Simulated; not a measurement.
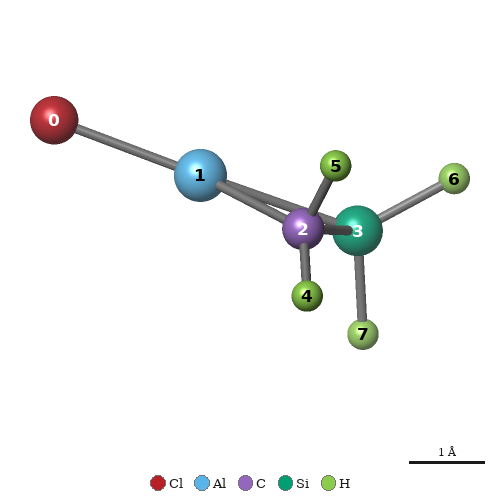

The picture shows the input geometry. Atoms are numbered from 0, in the order of the input.

Input file:

```yaml
crystal:
  periodic: [false, false, false]
  atoms:
    - {symbol: Cl, position_ang: [-2.985412, 1.698788, 0.528778]}
    - {symbol: Al, position_ang: [-1.282516, 0.561351, 0.128025]}
    - {symbol: C, position_ang: [0.635409, 0.579540, 0.359562]}
    - {symbol: Si, position_ang: [0.198819, -1.094157, -0.521666]}
    - {symbol: H, position_ang: [1.273790, 0.578709, 1.241856]}
    - {symbol: H, position_ang: [1.049033, 1.283907, -0.376822]}
    - {symbol: H, position_ang: [0.870457, -1.407393, -1.812723]}
    - {symbol: H, position_ang: [0.332520, -2.257844, 0.397190]}
basis:
  gaussian: {orbitals: def2-SVP}
hamiltonian: {xc: {name: r2SCAN}, dispersion: rvv10}
md: {timestep: 1 fs, n_steps: 50, ensemble: nvt_nose_hoover, temperature: 700, initial_velocities: maxwell_boltzmann, seed: 604}
```

It was started with:

```sh
dft run in.yaml --threads 2 --pin off --events-out ev --progress --plain --max-ram 4352MiB
```

Output (its end):

```
mean field -28085.21202357 eV, -1032.1125050257 hartree, gradient 9.4e-6 eV, S^2 0.000000; 1 other end points of the search recorded, 0 dependent functions left out
the calculation of the forces begins
reference -28085.21203438 eV, -1032.1125054230 hartree; 27, 27 occupied and 61, 61 virtual orbitals, 974 factors
md step    50: t =    50.00 fs  T =   435.5 K  F+E_penalty+E_count = -28085.21202357 eV  E_kin = 0.337724 eV  conserved = -28084.90535176 eV  (30 SCF iters)
Total energy: -28085.21203438 eV, -1032.1125054230 hartree
Atom 0 at    -2.989822     1.692231     0.614103 Å, force     0.168661    -0.139337    -0.255373 eV/Å
Atom 1 at    -1.285332     0.622630    -0.060388 Å, force    -0.305522    -0.267784     0.328397 eV/Å
Atom 2 at     0.551139     0.592553     0.424813 Å, force     1.451927     0.290648    -1.076020 eV/Å
Atom 3 at     0.246433    -1.151794    -0.492760 Å, force    -0.790629     1.617654     0.410154 eV/Å
Atom 4 at     1.240871     0.636194     1.296895 Å, force    -0.379740    -0.015209    -0.211729 eV/Å
Atom 5 at     1.030455     1.244242    -0.390381 Å, force    -0.437844    -0.321265     0.656599 eV/Å
Atom 6 at     0.993626    -1.625899    -1.673063 Å, force     0.341302    -0.183250    -0.103058 eV/Å
Atom 7 at     0.168786    -2.015999     0.675713 Å, force    -0.048154    -0.981458     0.251031 eV/Å
Dipole moment:     0.245268    -0.027026    -0.179294 e Å
```

The calculation finished and met its thresholds.

Time and hardware: the run behind this (8 atoms in its input) took 4.7 min of wall time on 2 threads of Arm Neoverse V1. The host was shared, and the program was a development build.
